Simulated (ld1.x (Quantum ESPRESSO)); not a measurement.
**Pseudopotential generation, with input and output: I**

Iodine (I, Z = 53), core [Kr], reference valence 4d10 5s2 5p4.5 (an ion of charge +0.5), valence charge 17. Level asked for: PAW potential, LDA (PZ), scalar-relativistic, made with ld1.x (Quantum ESPRESSO) 7.5.

## Input
```
 &input
   title='I', zed=53., rel=1, dft='PZ', iswitch=3,
   config='[Kr] 4d10 5s2 5p4.5',
   nld=3, rlderiv=2.25, eminld=-6.0, emaxld=5.0, deld=0.02
 /
 &inputp
   pseudotype=3, lpaw=.true., tm=.true., lloc=-2, rcloc=1.00,
   nlcc=.true.,
   which_augfun='PSQ', rmatch_augfun_nc=.true.,
   file_pseudopw='I.UPF', file_wfcaegen='ae.wfc', file_wfcncgen='nc.wfc', file_beta='beta', file_chi='chi', file_wfcusgen='us.wfc'
 /
6
5S  1  0   2.00   0.00  1.85  2.05  0.0
5S  1  0   0.00  -0.20  1.85  2.05  0.0
5P  2  1   4.50   0.00  1.45  1.90  0.0
5P  2  1   0.00  -0.25  1.45  1.90  0.0
4D  3  2  10.00   0.00  1.00  1.30  0.0
4D  3  2   0.00  -3.55  1.00  1.30  0.0
 &test
   configts(1)='4d10 5s2 5p4.5'
 /
```

Launched with:
```bash
ld1.x < I.in > I.out
```

## Output
```
     Program LD1 v.7.5
     --------------------------- All-electron run ----------------------------

     I
     scalar relativistic calculation

     atomic number is 53.00
     dft =PZ   lsd =0 sic =0 latt =0  beta=0.20 tr2=1.0E-14
     Exchange-correlation= PZ
                           (   1   1   0   0   0   0   0)
     mesh =1247 r(mesh) =  99.95380 a.u. xmin = -7.00 dx = 0.01250
     1 Ry =  13.60569312 eV, c = 137.03599908

     n l     nl                  e(Ry)          e(Ha)          e(eV)
     1 0     1S 1( 2.00)     -2422.0027     -1211.0014    -32953.0255
     2 0     2S 1( 2.00)      -374.5691      -187.2845     -5096.2718
     2 1     2P 1( 6.00)      -336.4132      -168.2066     -4577.1349
     3 0     3S 1( 2.00)       -75.8355       -37.9178     -1031.7950
     3 1     3P 1( 6.00)       -63.4699       -31.7349      -863.5514
     4 0     4S 1( 2.00)       -13.5806        -6.7903      -184.7732
     4 1     4P 1( 6.00)        -9.6979        -4.8490      -131.9470
     3 2     3D 1(10.00)       -44.8973       -22.4486      -610.8586
     4 2     4D 1(10.00)        -4.0372        -2.0186       -54.9295
     5 0     5S 1( 2.00)        -1.6136        -0.8068       -21.9545
     5 1     5P 1( 4.50)        -0.8280        -0.4140       -11.2658

     final scf error:  5.4E-15 reached in  35 iterations

     Etot =  -14220.885280 Ry,   -7110.442640 Ha, -193485.001058 eV

     Ekin =   14923.620768 Ry,    7461.810384 Ha,  203046.204447 eV
     Encl =  -34403.813119 Ry,  -17201.906559 Ha, -468087.723552 eV
     Eh   =    5609.383705 Ry,    2804.691852 Ha,   76319.553296 eV
     Exc  =    -350.076634 Ry,    -175.038317 Ha,   -4763.035249 eV

     normalization and overlap integrals

     s(1S/1S) =  1.000000  <r> =   0.0272  <r2> =    0.0010  r(max) =   0.0175
     s(2S/2S) =  1.000000  <r> =   0.1173  <r2> =    0.0162  r(max) =   0.0995
     s(2P/2P) =  1.000000  <r> =   0.1025  <r2> =    0.0128  r(max) =   0.0794
     s(3S/3S) =  1.000000  <r> =   0.3146  <r2> =    0.1131  r(max) =   0.2843
     s(3P/3P) =  1.000000  <r> =   0.3125  <r2> =    0.1133  r(max) =   0.2807
     s(4S/4S) =  1.000000  <r> =   0.7401  <r2> =    0.6191  r(max) =   0.6820
     s(4P/4P) =  1.000000  <r> =   0.7923  <r2> =    0.7158  r(max) =   0.7169
     s(3D/3D) =  1.000000  <r> =   0.2888  <r2> =    0.0987  r(max) =   0.2327
     s(4D/4D) =  1.000000  <r> =   0.9219  <r2> =    0.9960  r(max) =   0.7825
     s(5S/5S) =  1.000000  <r> =   1.9370  <r2> =    4.2472  r(max) =   1.6984
     s(5P/5P) =  1.000000  <r> =   2.3880  <r2> =    6.5430  r(max) =   1.9981

     ------------------------ End of All-electron run ------------------------

     --------------------- Generating PAW atomic setup --------------------

      Generating local potential from pseudized AE potential:
      Matching radius rcloc =   1.0000
      Enforcing V''(0)=0 (lloc=-2)

      Local pseudo, rcloc= 1.005 Estimated cut-off energy=    31.12 Ry

      Computing core charge for nlcc:

       r > 0.56 : true rho core
       r < 0.56 : rho core = a sin(br)/r    a=  36.66  b=   3.94

      Integrated core pseudo-charge :  12.17
      Wfc-us  5S rcutus= 2.074  Estimated cut-off energy=    11.24 Ry
      Wfc-us  5S rcutus= 2.074  Estimated cut-off energy=    14.77 Ry
      Wfc-us  5P rcutus= 1.877  Estimated cut-off energy=    20.91 Ry
      Wfc-us  5P rcutus= 1.877  Estimated cut-off energy=    21.70 Ry
      Wfc-us  4D rcutus= 1.290  Estimated cut-off energy=    71.47 Ry
      Wfc-us  4D rcutus= 1.290  Estimated cut-off energy=    74.51 Ry

     Required augmentation: PSQ   radius:    2.050000

     Q pseudized with Bessel functions
     Expected ecutrho=     414.1228 due to l1=  2   l2=  2

 %%%%%%%%%%%%%%%%%%%%%%%%%%%%%%%%%%%%%%%%%%%%%%%%%%%%%%%%%%%%%%%%%%%%%%%%%%%%%%
     Error in routine new_paw_hamiltonian (1):
     negative rho
 %%%%%%%%%%%%%%%%%%%%%%%%%%%%%%%%%%%%%%%%%%%%%%%%%%%%%%%%%%%%%%%%%%%%%%%%%%%%%%

     stopping ...
```

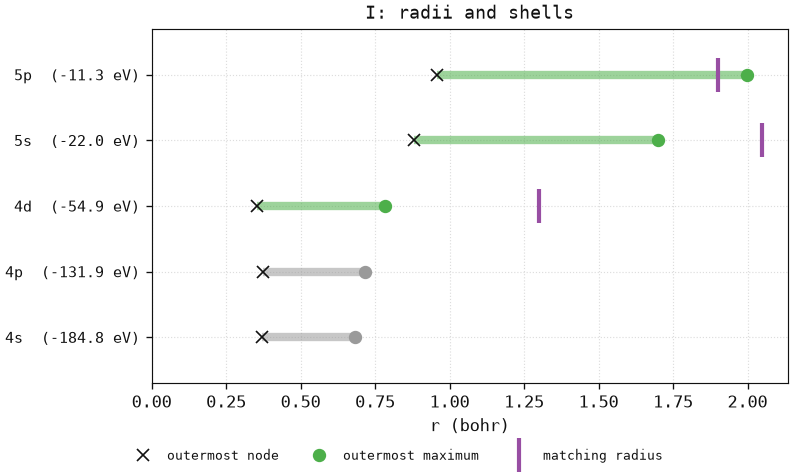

**Figure 1.** Outer shells of the all-electron reference atom: each bar runs from the outermost node (or the nucleus) to the outermost maximum of u(r); the tick is the radius chosen for the pseudo-wave. Shells without a tick have no pseudo-wave of their own. Levels, nodes and maxima are from ld1.x, scalar-relativistic.

- Radii against the shells: 4d: 1.30 bohr, outside the maximum; 5s: 2.05 bohr, outside the maximum; 5p: 1.90 bohr, between node and maximum.

## What the run reported

| quantity | value |
| --- | --- |
| outcome | ended with an error |
| hardware | 1 CPU thread, shared host |

## Diagnosis

The generator stopped with the message “new_paw_hamiltonian: negative rho”. In words: the spherical valence density built from the smooth waves and the augmentation charge turned negative at some radius.

The run behind this lasted 0.18 s of wall time on one thread (processor not recorded).
